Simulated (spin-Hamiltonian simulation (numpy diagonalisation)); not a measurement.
# VO²⁺: resonance fields against angle

Each point is a computed resonance of the vanadyl ion VO²⁺ at 34 GHz for one direction of the field in the zx plane. Spin S = 1/2; g⊥ = 1.9704 and g∥ = 1.9409; A(⁵¹V) = −217, −196 and −491 MHz along x, y and z.

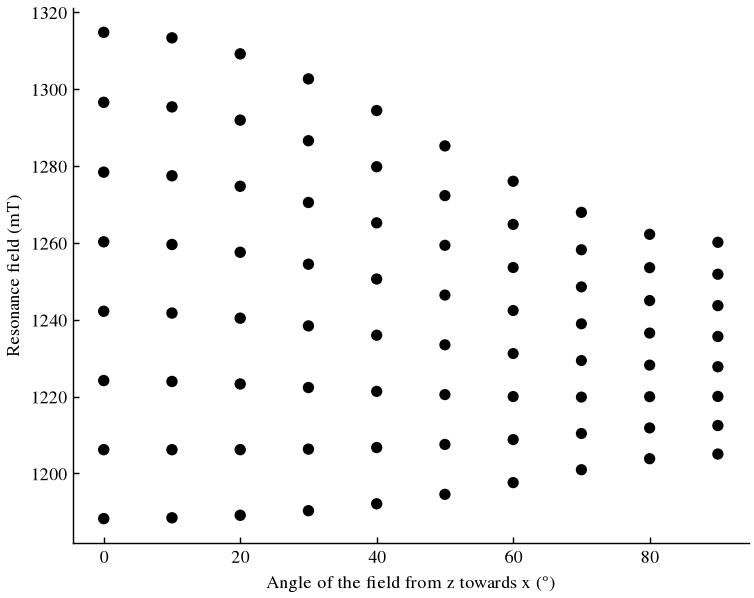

The ⁵¹V nucleus, with spin 7/2, splits the resonance into eight. With the field along z the lines run from 1188.2 to 1314.8 mT, so |A| = g μ_B ΔB/h = 491 MHz for a mean step of 18.07 mT. With the field along x the lines run from 1205.0 to 1260.1 mT, so |A| = g μ_B ΔB/h = 217 MHz for a mean step of 7.87 mT.
